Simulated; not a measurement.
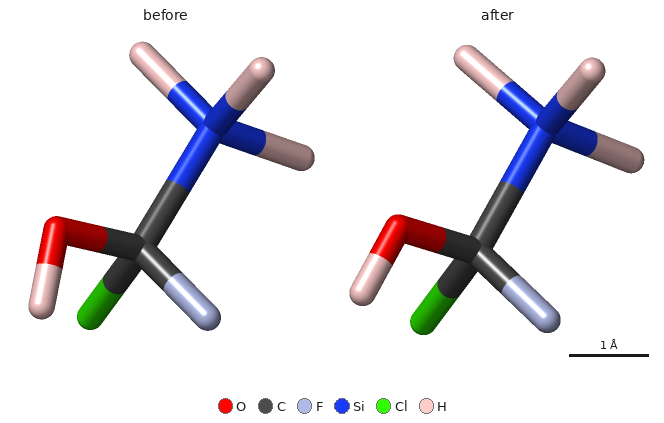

The structure of CH₄ClFOSi (coarse preliminary run) before (left) and after (right) a relaxation, at one scale.

Style: stick. Shown from a free direction.

The start comes from a force field.

Theory: RKS PBE-D4/def2-SVP. Settings: force threshold 0.03 eV/Å; at most 200 steps.

Q: Describe what moved and what it gained.

A: An H atom moves most after the best rigid fit: 0.22 Å. By element the largest moves are H 0.22 Å, O 0.12 Å, F 0.12 Å, Cl 0.08 Å, C 0.07 Å, Si 0.04 Å. Near-neighbour distances that change, for instance: C–Cl 1.781 → 1.860 Å, C–O 1.425 → 1.357 Å, H–O 1.037 → 0.982 Å, H–Si 1.461 → 1.498 Å. Bond angles that change, for instance: C–O–H 98.9° → 108.7°, O–C–F 105.7° → 111.0°, O–C–Si 116.0° → 111.2°. Over 6 accepted moves (7 points after the start) the energy falls by 28.1 kJ/mol. Largest force component: 1.9 eV/Å at the start, 0.0073 eV/Å at the end. The line search rejected the trial step at point 4 of the run, counted from 0.

Run time: the run behind this (9 atoms in its input) took 8 s of wall time on 4 threads of AMD EPYC 7B13. The command was `dft run in.yaml --threads 4 --pin off --events-out ev --progress --plain --max-ram 10444MiB`. The host was shared, so the time is rough. The program was a development build.
